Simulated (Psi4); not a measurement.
**Geometry relaxation of HO (part 1 of 2)**

The run: geometry relaxation of HO, multiplicity 2. Method and program: M06-2X/def2-SVP, UKS (Psi4 1.11).

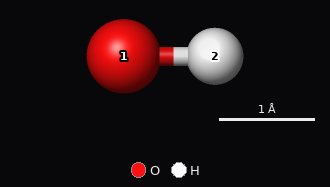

The input geometry (ball-and-stick view, seen on its broad side; atoms are numbered from 1 in the order of the input). Bond lengths as drawn: H–O 0.96 Å.

### Input (job.in)
```
memory 1.6 GB

molecule molecule1 {
  0 2
  O
  H 1 r2

  r2 = 0.958817
  symmetry c1
}

set basis def2-SVP
set reference uks
set geom_maxiter 50

E, wfn = opt('m06-2x', return_wfn=True)
```

Hardware: 1 thread of Intel Xeon (Granite Rapids), 32 GiB of memory available, shared host.

Command:
```bash
psi4 -i job.in -o job.out -n 1
```

### Log
```
Psi4 1.11 release

gradient() will perform analytic gradient computation.

   => Loading Basis Set <=

    Name: DEF2-SVP
    Role: ORBITAL
    Keyword: BASIS

         ---------------------------------------------------------
                                   SCF
                              UKS Reference
                        1 Threads,   1525 MiB Core
         ---------------------------------------------------------

  ==> Geometry <==

    Molecular point group: c1
    Full point group: C_inf_v

    Geometry (in Angstrom), charge = 0, multiplicity = 2:

       Center              X                  Y                   Z               Mass
    ------------   -----------------  -----------------  -----------------  -----------------
         O            0.000000000000     0.000000000000    -0.056833180635    15.994914619570
         H            0.000000000000     0.000000000000     0.901983819365     1.007825032230

  Running in c1 symmetry.

  Rotational constants: A = ************  B =     19.34091  C =     19.34091 [cm^-1]
  Rotational constants: A = ************  B = 579825.86673  C = 579825.86673 [MHz]
  Nuclear repulsion =    4.415250965888172

  Charge       = 0
  Multiplicity = 2
  Electrons    = 9
  Nalpha       = 5
  Nbeta        = 4

  ==> Algorithm <==

  SCF Algorithm Type is DF.
  DIIS enabled.
  MOM disabled.
  Fractional occupation disabled.
  Guess Type is SAD.
  Energy threshold   = 1.00e-08
  Density threshold  = 1.00e-08
  Integral threshold = 1.00e-12

  ==> Primary Basis <==

  Basis Set: DEF2-SVP
    Blend: DEF2-SVP
    Number of shells: 9
    Number of basis functions: 19
    Number of Cartesian functions: 20
    Spherical Harmonics?: true
    Max angular momentum: 2

  ==> DFT Potential <==

   => LibXC <=

    Version 7.1.2

   => Composite Functional: M06-2X <=

    Deriv               =              1
    GGA                 =           TRUE
    Meta                =           TRUE

    Exchange Hybrid     =           TRUE
    MP2 Hybrid          =          FALSE

   => Exchange Functionals <=

    1.0000   XC_HYB_MGGA_X_M06_2X

   => Exact (HF) Exchange <=

    0.5400               HF

   => Correlation Functionals <=

    1.0000   XC_MGGA_C_M06_2X

   => LibXC Density Thresholds  <==

    XC_MGGA_C_M06_2X:  1.00E-12
    XC_HYB_MGGA_X_M06_2X:  1.00E-15

   => Molecular Quadrature <=

    Radial Scheme          =       TREUTLER
    Pruning Scheme         =           NONE
    Nuclear Scheme         =       TREUTLER

    Blocking Scheme        =         OCTREE
    BS radius alpha        =              1
    Pruning alpha          =              1
    Radial Points          =             75
    Spherical Points       =            302
    Total Points           =          44034
    Total Blocks           =            394
    Max Points             =            255
    Max Functions          =             19
    Weights Tolerance      =       1.00E-15

   => Loading Basis Set <=

    Name: (DEF2-SVP AUX)
    Role: JKFIT
    Keyword: DF_BASIS_SCF

  ==> Integral Setup <==

  DFHelper Memory: AOs need 0.000 GiB; user supplied 1.058 GiB.
  SCF_SUBTYPE=INCORE selected. In-core MEM_DF algorithm will be used.
  Using in-core AOs.

  ==> MemDFJK: Density-Fitted J/K Matrices <==

    J tasked:                   Yes
    K tasked:                   Yes
    wK tasked:                   No
    Memory [MiB]:              1083
    Algorithm:                 Core
    Schwarz Cutoff:           1E-12
    Mask sparsity (%):       0.0000
    Fitting Condition:        1E-10

   => Auxiliary Basis Set <=

  Basis Set: (DEF2-SVP AUX)
    Blend: DEF2-UNIVERSAL-JKFIT
    Number of shells: 31
    Number of basis functions: 95
    Number of Cartesian functions: 113
    Spherical Harmonics?: true
    Max angular momentum: 4

  Cached 100.0% of DFT collocation blocks in 0.060 [GiB].

  Minimum eigenvalue in the overlap matrix is 5.3451227419E-02.
  Reciprocal condition number of the overlap matrix is 1.7438020890E-02.
    Using symmetric orthogonalization.

  ==> Pre-Iterations <==

  SCF Guess: Superposition of Atomic Densities via on-the-fly atomic UHF (no occupation information).

   -------------------------
    Irrep   Nso     Nmo
   -------------------------
     A         19      19
   -------------------------
    Total      19      19
   -------------------------

  ==> Iterations <==

                           Total Energy        Delta E     RMS |[F,P]|

   @DF-UKS iter SAD:   -75.15234616650693   -7.51523e+01   0.00000e+00
   @DF-UKS iter   1:   -75.60648920838597   -4.54143e-01   1.28776e-02 DIIS/ADIIS
   @DF-UKS iter   2:   -75.61842979832230   -1.19406e-02   1.03200e-02 DIIS/ADIIS
   @DF-UKS iter   3:   -75.63283715268987   -1.44074e-02   6.74392e-04 DIIS/ADIIS
   @DF-UKS iter   4:   -75.63294104163585   -1.03889e-04   1.68989e-04 DIIS/ADIIS
   @DF-UKS iter   5:   -75.63295010567985   -9.06404e-06   4.41833e-05 DIIS
   @DF-UKS iter   6:   -75.63295108478958   -9.79110e-07   7.59485e-06 DIIS
   @DF-UKS iter   7:   -75.63295111901581   -3.42262e-08   1.08822e-06 DIIS
   @DF-UKS iter   8:   -75.63295111971516   -6.99345e-10   2.40638e-07 DIIS
   @DF-UKS iter   9:   -75.63295111979929   -8.41283e-11   1.77937e-07 DIIS
[... 25 lines of further cycles ...]
   @DF-UKS iter  35:   -75.63295132960288   -4.96120e-07   1.75421e-05 DIIS
   @DF-UKS iter  36:   -75.63295135458345   -2.49806e-08   1.91659e-05 DIIS
   @DF-UKS iter  37:   -75.63295144607180   -9.14883e-08   1.19943e-05 DIIS
   @DF-UKS iter  38:   -75.63295146539062   -1.93188e-08   5.94623e-06 DIIS
   @DF-UKS iter  39:   -75.63295147439420   -9.00359e-09   2.26904e-06 DIIS
   @DF-UKS iter  40:   -75.63295147535224   -9.58039e-10   4.10618e-08 DIIS
   @DF-UKS iter  41:   -75.63295147539269   -4.04441e-11   3.66683e-07 DIIS
   @DF-UKS iter  42:   -75.63295147541820   -2.55085e-11   3.35720e-08 DIIS
   @DF-UKS iter  43:   -75.63295147541875   -5.54223e-13   2.59887e-08 DIIS
   @DF-UKS iter  44:   -75.63295147541886   -1.13687e-13   4.43191e-09 DIIS
  Energy and wave function converged.

  ==> Post-Iterations <==

   Electrons on quadrature grid:
      Nalpha   =    5.0000000316 ; deviation = 3.163e-08
      Nbeta    =    4.0000000351 ; deviation = 3.505e-08
      Ntotal   =    9.0000000667 ; deviation = 6.668e-08

   @Spin Contamination Metric:   1.953501618E-03
   @S^2 Expected:                7.500000000E-01
   @S^2 Observed:                7.519535016E-01
   @S   Expected:                5.000000000E-01
   @S   Observed:                5.000000000E-01

    Orbital Energies [Eh]
    ---------------------

    Alpha Occupied:

       1A    -19.682740     2A     -1.109935     3A     -0.546477
       4A     -0.484613     5A     -0.419731

    Alpha Virtual:

       6A      0.097260     7A      0.634790     8A      0.927750
       9A      0.951194    10A      0.974339    11A      1.084658
      12A      1.442520    13A      1.457441    14A      2.253440
      15A      2.646600    16A      2.646879    17A      2.978802
      18A      3.022700    19A      3.698701

    Beta Occupied:

       1A    -19.665490     2A     -1.029663     3A     -0.513476
       4A     -0.384823

    Beta Virtual:

       5A     -0.068621     6A      0.100494     7A      0.644000
       8A      0.966262     9A      0.988157    10A      1.011733
      11A      1.098716    12A      1.460104    13A      1.463476
      14A      2.271965    15A      2.708483    16A      2.740692
      17A      3.029448    18A      3.039410    19A      3.738692

    Final Occupation by Irrep:
              A
    DOCC [     4 ]
    SOCC [     1 ]
    NA   [     5 ]
    NB   [     4 ]

  @DF-UKS Final Energy:   -75.63295147541886

   => Energetics <=

    Nuclear Repulsion Energy =              4.4152509658881725
    One-Electron Energy =                -112.7468130576544354
    Two-Electron Energy =                  36.9508711690666587
    DFT Exchange-Correlation Energy =      -4.2522605527192665
    Empirical Dispersion Energy =           0.0000000000000000
    VV10 Nonlocal Energy =                  0.0000000000000000
    Total Energy =                        -75.6329514754188637

  UHF NO Occupations:
  HONO-2 :    3  A 1.9997375
  HONO-1 :    4  A 1.9994539
  HONO-0 :    5  A 1.0000000
  LUNO+0 :    6  A 0.0005461
  LUNO+1 :    7  A 0.0002625
  LUNO+2 :    8  A 0.0001684
  LUNO+3 :    9  A 0.0000000

Computation Completed

Properties will be evaluated at   0.000000,   0.000000,   0.000000 [a0]

Properties computed using the SCF density matrix

 Multipole Moments:

 ------------------------------------------------------------------------------------
     Multipole            Electronic (a.u.)      Nuclear  (a.u.)        Total (a.u.)
 ------------------------------------------------------------------------------------

 L = 1.  Multiply by 2.5417464519 to convert [e a0] to [Debye]
 Dipole X            :          0.0000000            0.0000000            0.0000000
 Dipole Y            :          0.0000000            0.0000000            0.0000000
 Dipole Z            :         -0.1546509            0.8453092            0.6906583
 Magnitude           :                                                    0.6906583

 ------------------------------------------------------------------------------------

	total time  =          4 seconds =       0.07 minutes

         ------------------------------------------------------------
                                   SCF GRAD
         ------------------------------------------------------------

  ==> Geometry <==

    Molecular point group: c1
    Full point group: C_inf_v

    Geometry (in Angstrom), charge = 0, multiplicity = 2:

       Center              X                  Y                   Z               Mass
    ------------   -----------------  -----------------  -----------------  -----------------
         O            0.000000000000     0.000000000000    -0.056833180635    15.994914619570
         H            0.000000000000     0.000000000000     0.901983819365     1.007825032230

  Nuclear repulsion =    4.415250965888172

  ==> Basis Set <==

  Basis Set: DEF2-SVP
    Blend: DEF2-SVP
    Number of shells: 9
    Number of basis functions: 19
    Number of Cartesian functions: 20
    Spherical Harmonics?: true
    Max angular momentum: 2

  ==> DFJKGrad: Density-Fitted SCF Gradients <==

    Gradient:                    1
    J tasked:                  Yes
    K tasked:                  Yes
    wK tasked:                  No
    Integrals threads:           1
    Memory [MiB]:             1144
    Schwarz Cutoff:          1E-12
    Fitting Condition:       1E-10

   => Auxiliary Basis Set <=

  Basis Set: (DEF2-SVP AUX)
    Blend: DEF2-UNIVERSAL-JKFIT
    Number of shells: 31
    Number of basis functions: 95
    Number of Cartesian functions: 113
    Spherical Harmonics?: true
    Max angular momentum: 4

   => Molecular Quadrature <=

    Radial Scheme          =       TREUTLER
    Pruning Scheme         =           NONE
    Nuclear Scheme         =       TREUTLER

    Blocking Scheme        =         OCTREE
    BS radius alpha        =              1
    Pruning alpha          =              1
    Radial Points          =             75
    Spherical Points       =            302
    Total Points           =          44034
    Total Blocks           =            394
    Max Points             =            255
    Max Functions          =             19
    Weights Tolerance      =       1.00E-15

  -Total Gradient:
     Atom            X                  Y                   Z
    ------   -----------------  -----------------  -----------------
       1       -0.000000000000     0.000000000000     0.017593682053
       2       -0.000000000000    -0.000000000000    -0.017622859570

	total time  =          0 seconds =       0.00 minutes

    			-----------------------------------------

    			 OPTKING 3.0: for geometry optimizations

    			        with contributions from

    			-----------------------------------------

	                            ===> Fragment 1 <==

	 Z (Atomic Numbers)          Masses                          Geom
	       8.000000            15.994915          0.00000000  0.00000000 -0.10739915
	       1.000000             1.007825          0.00000000  0.00000000  1.70450239

	 - Coordinate -           - BOHR/RAD -       - ANG/DEG -
	 R(1,2)           =         1.811902           0.958817

	        --- Internal Coordinate Step in ANG or DEG, aJ/ANG or AJ/DEG ---
	-------------------------------------------------------------------------------
	           Coordinate      Previous         Force          Change          New
	           ----------      --------        ------          ------        ------
	               R(1,2)       0.95882        0.14507        0.01670       0.97552
	-------------------------------------------------------------------------------

	                                 ==> Convergence Check <==

	Measures of convergence in internal coordinates in au.

	Criteria marked as inactive (o), active & met (*), and active & unmet ( ).

	----------------------------------------------------------------------------------------------~
	   Step    Total Energy     Delta E     Max Force     RMS Force      Max Disp      RMS Disp   ~
	----------------------------------------------------------------------------------------------~
	  Convergence Criteria     1.00e-06 *    3.00e-04 *             o    1.20e-03 *             o~
	----------------------------------------------------------------------------------------------~
	     1     -75.63295148   -7.56e+01      1.76e-02      1.76e-02 o    3.16e-02      3.16e-02 o  ~
	----------------------------------------------------------------------------------------------

Next Geometry in Ang
	Fragment 1 (Ang)

	    O   0.0000000000   0.0000000000  -0.0651849121
	    H   0.0000000000   0.0000000000   0.9103355509

    Structure for next step:
    Molecular point group: c1
    Full point group: C_inf_v

    Geometry (in Angstrom), charge = 0, multiplicity = 2:

    O
    H             1          r2

    r2        =    0.9755204630

gradient() will perform analytic gradient computation.

  ==> Geometry <==

    Molecular point group: c1
    Full point group: C_inf_v

    Geometry (in Angstrom), charge = 0, multiplicity = 2:

       Center              X                  Y                   Z               Mass
    ------------   -----------------  -----------------  -----------------  -----------------
         O            0.000000000000     0.000000000000    -0.057823266263    15.994914619570
         H            0.000000000000     0.000000000000     0.917697196753     1.007825032230

  Running in c1 symmetry.

  Rotational constants: A = ************  B =     18.68425  C =     18.68425 [cm^-1]
  Rotational constants: A = ************  B = 560139.59021  C = 560139.59021 [MHz]
  Nuclear repulsion =    4.339650315762057

  Charge       = 0
  Multiplicity = 2
  Electrons    = 9
  Nalpha       = 5
  Nbeta        = 4

  ==> Algorithm <==

  SCF Algorithm Type is DF.
  DIIS enabled.
  MOM disabled.
  Fractional occupation disabled.
  Guess Type is READ.
  Energy threshold   = 1.00e-08
  Density threshold  = 1.00e-08
  Integral threshold = 1.00e-12

   => Molecular Quadrature <=

    Radial Scheme          =       TREUTLER
    Pruning Scheme         =           NONE
    Nuclear Scheme         =       TREUTLER

    Blocking Scheme        =         OCTREE
    BS radius alpha        =              1
    Pruning alpha          =              1
    Radial Points          =             75
    Spherical Points       =            302
    Total Points           =          44035
    Total Blocks           =            392
    Max Points             =            256
    Max Functions          =             19
    Weights Tolerance      =       1.00E-15

   => Loading Basis Set <=

    Name: DEF2-SVP
    Role: ORBITAL
    Keyword: BASIS

  Reading orbitals from file scr/job.molecule1.5962.180.npy, no projection.

   => Auxiliary Basis Set <=

  Basis Set: (DEF2-SVP AUX)
    Blend: DEF2-UNIVERSAL-JKFIT
    Number of shells: 31
    Number of basis functions: 95
    Number of Cartesian functions: 113
    Spherical Harmonics?: true
    Max angular momentum: 4

  Cached 100.0% of DFT collocation blocks in 0.060 [GiB].
```

Time and hardware: the Psi4 run behind this (2 atoms in its input) took 7.5 s of wall time on one thread of Intel Xeon 6975P-C (Granite Rapids). The machine was shared, so the time is rough.
